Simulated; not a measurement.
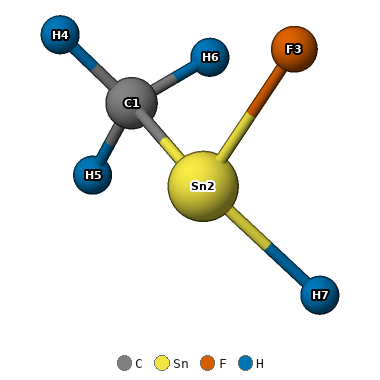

The system is CH₄FSn, SMILES [CH3][SnH][F], spin multiplicity 2; the picture shows the reference structure. Coordinates scanned: (1) umbrella angle at Sn2 (between each of its bonds and their common axis; 90 is planar); (2) change of the bonds Sn2–C1, Sn2–F3, Sn2–H7, all alike. Nothing is relaxed (all other coordinates rigid). Grid: 13 × 13 points. Points are written as (first, second). All energies are given in kcal/mol relative to the lowest grid point. Energies and slopes of some neighbouring points disagree (a jump in structure or state, or too coarse a mesh). The calculation used UKS PBE0-D4/def2-TZVP.

Its coordinates:

```xyz
7

C    -0.5949    0.5800   -0.4928
Sn    0.4847   -0.3944    1.0955
F     2.3087   -0.3556    0.4378
H    -0.3377    1.6372   -0.5212
H    -1.6674    0.4609   -0.3405
H    -0.2910    0.0999   -1.4247
H     0.1589   -2.0958    1.2002
```

Range: umbrella angle at Sn2 (between each of its bonds and their common axis; 90 is planar) from 55.3 to 124.7°; change of the bonds Sn2–C1, Sn2–F3, Sn2–H7, all alike from −0.214 to 0.330 Å.

Predict the map.

Answer. The lowest grid point is at (113.1°, 0.013 Å). Some other grid points that lie below all their computed neighbours, which need not make them true minima: (66.9°, 0.013 Å) (0.46 kcal/mol higher). The highest grid point, (55.3°, −0.214 Å), lies 53.9 kcal/mol above the lowest.

| second ↓, first → | 55.3 | 61.1 | 66.9 | 72.7 | 78.4 | 84.2 | 90.0 | 95.8 | 101.6 | 107.3 | 113.1 | 118.9 | 124.7 |
| --- | --- | --- | --- | --- | --- | --- | --- | --- | --- | --- | --- | --- | --- |
| 0.330 | 40.3 | 36.0 | 34.6 | 36.2 | 40.4 | 47.0 | 52.6 | 47.4 | 40.7 | 36.3 | 34.4 | 35.5 | 39.6 |
| 0.285 | 33.9 | 29.1 | 27.6 | 29.3 | 33.8 | 41.1 | 48.3 | 41.6 | 34.2 | 29.4 | 27.4 | 28.6 | 33.0 |
| 0.240 | 27.8 | 22.7 | 21.0 | 22.7 | 27.6 | 35.5 | 44.6 | 36.1 | 27.9 | 22.8 | 20.8 | 22.1 | 26.9 |
| 0.194 | 22.2 | 16.6 | 14.8 | 16.6 | 21.6 | 30.1 | 41.4 | 30.7 | 22.0 | 16.6 | 14.6 | 16.0 | 21.2 |
| 0.149 | 17.5 | 11.5 | 9.5 | 11.2 | 16.4 | 25.2 | 35.5 | 25.8 | 16.8 | 11.3 | 9.2 | 10.8 | 16.5 |
| 0.104 | 13.9 | 7.4 | 5.1 | 6.8 | 12.1 | 20.9 | 29.7 | 21.5 | 12.4 | 6.8 | 4.8 | 6.6 | 12.7 |
| 0.058 | 11.6 | 4.5 | 1.9 | 3.5 | 8.8 | 17.5 | 25.0 | 18.1 | 9.1 | 3.5 | 1.5 | 3.7 | 10.3 |
| 0.013 | 11.1 | 3.4 | 0.5 | 1.9 | 7.1 | 15.5 | 22.0 | 16.0 | 7.3 | 1.8 | 0.0 | 2.4 | 9.6 |
| −0.032 | 12.7 | 4.3 | 1.0 | 2.2 | 7.3 | 15.3 | 21.0 | 15.8 | 7.5 | 2.1 | 0.5 | 3.3 | 11.1 |
| −0.078 | 17.2 | 8.0 | 4.3 | 5.2 | 10.0 | 17.6 | 22.5 | 18.0 | 10.2 | 5.0 | 3.7 | 6.9 | 15.4 |
| −0.123 | 24.9 | 14.9 | 10.7 | 11.3 | 15.8 | 22.9 | 27.2 | 23.1 | 15.9 | 11.0 | 10.0 | 13.7 | 22.9 |
| −0.168 | 36.7 | 25.9 | 21.1 | 21.2 | 25.4 | 31.9 | 35.8 | 32.1 | 25.4 | 20.9 | 20.2 | 24.4 | 34.5 |
| −0.214 | 53.9 | 42.1 | 36.7 | 36.4 | 40.1 | 46.1 | 49.5 | 46.2 | 40.0 | 35.9 | 35.7 | 40.5 | 51.5 |

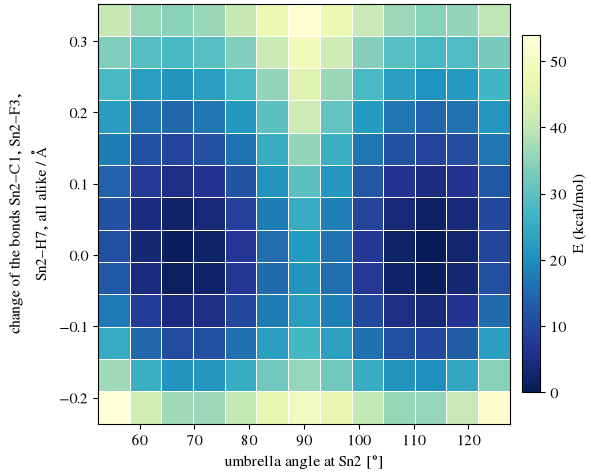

In the figure: one coloured cell a grid point.

Time for the 169 points that were run: 10 min on 1 thread of AMD EPYC 9R45 96-Core Processor (Zen 5), with other jobs on the host.
